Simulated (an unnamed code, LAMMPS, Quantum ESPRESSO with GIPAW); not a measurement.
# P4AlNa3Li3F9O10: predicting 17O and 31P parameters site by site

The model is a fluorophosphate glass of 30 atoms, P4AlNa3Li3F9O10, relaxed by DFT.

```
P Al Na Li F O
1.0
     6.90298    0.07678    0.25833
     0.07678    8.03533    0.10037
     0.25833    0.10037    7.59848
P Al Na Li F O
4 1 3 3 9 10
Direct
  0.46668 0.88847 0.40423
  0.34726 0.41156 0.42929
  0.17395 0.69323 0.64527
  0.76728 0.80164 0.63103
  0.68644 0.18950 0.56649
  0.75324 0.73721 0.08446
  0.40131 0.04439 0.99864
  0.56246 0.44859 0.84536
  0.92756 0.07023 0.85479
  0.86317 0.22336 0.13845
  0.01700 0.39251 0.87232
  0.09996 0.81936 0.81282
  0.36448 0.37357 0.22806
  0.51407 0.17818 0.75720
  0.84364 0.29822 0.70579
  0.75531 0.02589 0.04338
  0.20348 0.27768 0.50019
  0.84411 0.21614 0.37709
  0.81156 0.45154 0.03685
  0.10031 0.19177 0.97393
  0.96309 0.70079 0.56628
  0.23020 0.54843 0.76200
  0.30760 0.84371 0.56773
  0.81351 0.98498 0.63840
  0.24590 0.58119 0.43721
  0.51294 0.06723 0.43309
  0.66583 0.72094 0.78936
  0.65354 0.77288 0.45479
  0.41458 0.83979 0.22684
  0.54108 0.39378 0.50348
```

Atoms are numbered through the whole cell, in this order.

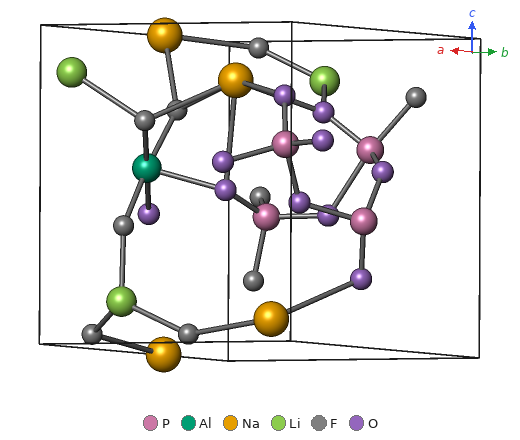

The relaxed model (phosphorus pink, aluminium teal, sodium orange, lithium green, fluorine grey, oxygen purple). Some periodic images of atoms are drawn too.

```csv
atom,surroundings,further,mean bond (Å),bridge angle (°)
P1,Q3,"O4; next 1 Al, 2 P",1.565,134
P2,Q2,"F2O2; next 1 Al, 1 P",1.529,127
P3,P[5],FO4; next 3 P,1.659,132
P4,Q3,"O4; next 1 Al, 2 P",1.562,129
O21,bridging P-O-P,-,1.615,130
O22,non-bridging P-O,"near 1 Li, 1 Na",1.506,-
O23,bridging P-O-P,-,1.624,141
O24,bridging Al-O-P,near 1 Li,1.725,135
O25,bridging P-O-P,-,1.696,125
O26,bridging Al-O-P,-,1.714,138
O27,non-bridging P-O,near 2 Na,1.490,-
O28,bridging P-O-P,near 1 Na,1.631,122
O29,non-bridging P-O,near 2 Na,1.485,-
O30,bridging Al-O-P,near 1 Na,1.732,129
```

Q: Estimate the NMR parameters of these atoms (PBE; GIPAW shieldings, PAW field gradients).

Reference lines, from the same functional and files: 17O: δ = (263.5 − σ) / 1.182, zero at liquid water, fitted to 7 measured sites in Al2O3, Li2SO4·H2O, MgO, Na2Si2O5 and SiO2, with a scatter of 5.0 ppm (standard error over the points kept). Those crystals were relaxed in atoms and cell by the unnamed code on the PAW set used for this model (soft_1). The σ that goes into the line is σ_iso plus the shape term of a spherical sample, 6.2 ppm here. No line is used for 19F: its fit to 4 measured sites scatters by 11 ppm, over our bar. Of the shifts, some of 17O (fitted from -8 to 109 ppm) lie beyond the fitted range, where the error can exceed the scatter.

σ_iso holds no macroscopic shape term. C_Q is for 17O.

```csv
atom,σ_iso (ppm),span (ppm),δ_iso (ppm),C_Q (MHz),η_Q
P1,308.6,286.6,-,-,-
P2,293.4,184.0,-,-,-
P3,353.4,353.1,-,-,-
P4,300.4,249.1,-,-,-
O21,112.8,138.3,122.3,-9.12,0.28
O22,132.6,120.6,105.5,-6.58,0.76
O23,109.5,139.4,125.1,-9.68,0.06
O24,164.9,86.8,78.1,-6.35,0.40
O25,88.3,133.9,143.0,-7.64,0.41
O26,152.1,86.7,89.0,-6.42,0.30
O27,157.4,80.3,84.5,-5.29,0.14
O28,114.4,90.7,120.9,-7.88,0.69
O29,162.7,87.8,80.0,-5.39,0.30
O30,164.3,88.3,78.7,-6.21,0.12
```

Non-bridging oxygens have smaller couplings than bridging ones (mean P_Q 6.0 against 7.8 MHz), as their bonds to the modifiers are more ionic. The mean 31P shift (read from the shieldings) (their first shells also differ in F and O) falls with the number of bridging anions, by 11 ppm per bridge from Q2 to Q3, the order on which Qn assignments rest, though with so few atoms angles weigh in as well. The shares of structural units belong to this one small cell, cooled at 10 K/ps, and are not those of a real glass. In tests on four oxide crystals this set-up gave field gradients 4 to 9 % above those of a second PAW code at oxygen, and 6 % below at Al in corundum. The k mesh (2×2×2, shifted) is coarse and was not converged for this cell.

Measured cost of this study's runs, whether or not they are used above (PBE, Na3Li3AlP4O10F9, 30 atoms, k-mesh 2×2×2), on shared hosts:

| program | run | cutoff | hardware | wall time |
| --- | --- | --- | --- | --- |
| unnamed code | SCF and fields at the nuclei | 420 eV | 4 threads of Arm Neoverse V1 | 15 s |

Each time is that of one step. Some steps read the files of earlier runs, which need not all be listed here.

[Logs are printed without paths, hosts, clocks, repeated set-up lines and the standing remarks that a program may print on its own settings, such as how far it seeks lower states.]

[Hosts, paths, dates, database ids (printed as entryN), source tags and the programs' standing remarks are cut or masked in the printed files.]

[Where a shifted k mesh is named, it is that of the shielding runs; field gradients and relaxations by the unnamed code can have run on the unshifted mesh.]

[This study's Quantum ESPRESSO runs used a patched development version (8.0dev).]
